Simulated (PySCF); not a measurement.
## C$_{2}$H$_{4}$NOSi (charge −1): NMR shielding calculation

- system: C$_{2}$H$_{4}$NOSi, charge −1
- method: GIAO PBE0/pcSseg-1 NMR shielding, non-relativistic, IEF-PCM chloroform (PySCF 2.14.0)

Some settings of this run were made unusual or wrong on purpose. The geometry comes from this level: PBE0-D3(BJ)/def2-SVP. Figures and captions count atoms from 1; the log counts them from 0 in places.

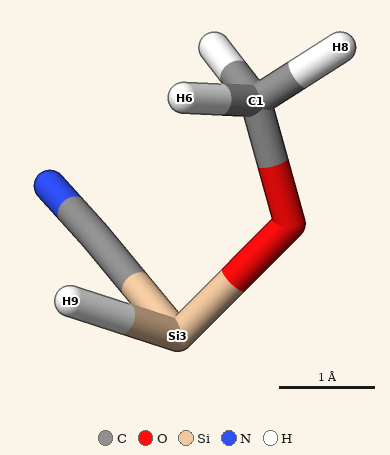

**Figure 1.** The input geometry (stick view, seen at a tilt; atoms are numbered from 1 in the order of the input). Bond lengths as drawn: C–H 1.11 Å, C–N 1.17 Å, C–O 1.38 Å, C–Si 1.95 Å, H–Si 1.56 Å and O–Si 1.74 Å.

### The input
```
{"job": {"kind": "nmr", "xc": "PBE0", "basis": "pcSseg-1", "solvent": "chloroform", "grid": 0, "pop": false}, "charge": -1, "multiplicity": 1}
C     -1.169424    -0.470002     0.095705
O     -0.548724    -0.202527    -1.105985
Si     0.830112     0.860409    -1.216360
C      1.934829     0.026084     0.162897
N      2.691980    -0.499596     0.879702
H     -1.516274     0.452215     0.614770
H     -0.505297    -0.996060     0.815313
H     -2.059487    -1.114249    -0.065263
H      0.355847     1.949720    -0.205958
```

The first line tells a small driver script what to run in PySCF; the rest is the geometry in Å.

Command:
```bash
OMP_NUM_THREADS=1 python <driver script> task.json out
```

### The program's output
```
final grid: 8424 points
cycle   1  E = -497.6596454983  dE =  1.990e-01  |g| = 7.117e-01  |ddm| = 2.691e+00
cycle   2  E = -497.4774650450  dE =  1.822e-01  |g| = 1.212e+00  |ddm| = 1.589e+00
cycle   3  E = -497.7590328022  dE = -2.816e-01  |g| = 1.163e-01  |ddm| = 1.011e+00
cycle   4  E = -497.7610682852  dE = -2.035e-03  |g| = 8.004e-02  |ddm| = 1.353e-01
cycle   5  E = -497.7623506423  dE = -1.282e-03  |g| = 2.397e-02  |ddm| = 5.635e-02
cycle   6  E = -497.7624694077  dE = -1.188e-04  |g| = 3.275e-03  |ddm| = 2.081e-02
cycle   7  E = -497.7624723493  dE = -2.942e-06  |g| = 8.482e-04  |ddm| = 5.077e-03
cycle   8  E = -497.7624725164  dE = -1.671e-07  |g| = 1.452e-04  |ddm| = 1.242e-03
cycle   9  E = -497.7624725223  dE = -5.847e-09  |g| = 7.571e-05  |ddm| = 3.381e-04
cycle  10  E = -497.7624725238  dE = -1.498e-09  |g| = 1.142e-05  |ddm| = 7.663e-05
cycle  11  E = -497.7624725238  dE = -4.627e-11  |g| = 2.955e-06  |ddm| = 2.752e-05
converged SCF energy = -497.7624725238

GIAO shielding tensors (ppm)
atom      isotropic    diamagn.    paramagn.     s11        s22        s33       span
  0 C      121.561     245.461    -123.900     83.536     99.906    181.241     97.706
  1 O      340.904     395.895     -54.992    286.276    326.452    409.983    123.707
  2 Si     365.189     876.808    -511.619    155.000    398.730    541.837    386.837
  3 C       36.642     261.860    -225.218    -96.997    -79.109    286.034    383.031
  4 N      -81.520     342.845    -424.365   -238.899   -233.240    227.579    466.478
  5 H       28.200      30.487      -2.287     25.071     26.096     33.434      8.362
  6 H       27.549      31.604      -4.055     24.253     26.175     32.219      7.966
  7 H       27.414      29.044      -1.631     22.813     25.087     34.340     11.527
  8 H       26.066      30.155      -4.089     23.863     25.385     28.949      5.087
```

### Outcome

```csv
quantity,value
outcome,converged
total energy,−497.762473 hartree
HOMO,−4.40 eV
LUMO,1.11 eV
"isotropic shielding, C",36.6 to 121.6 ppm
"isotropic shielding, O",340.9 ppm
"isotropic shielding, Si",365.2 ppm
"isotropic shielding, N",−81.5 ppm
"isotropic shielding, H",26.1 to 28.2 ppm
hardware,"1 CPU thread, shared host"
wall time,3.5 s
peak memory,0.51 GiB
```

### Diagnosis

Some settings of this run were drawn to be unusual or wrong; see grid = 0. It converged; results that depend on the unusual settings are not reference values.

Hardware used: one thread of Arm Neoverse V1. The machine was shared with other jobs.
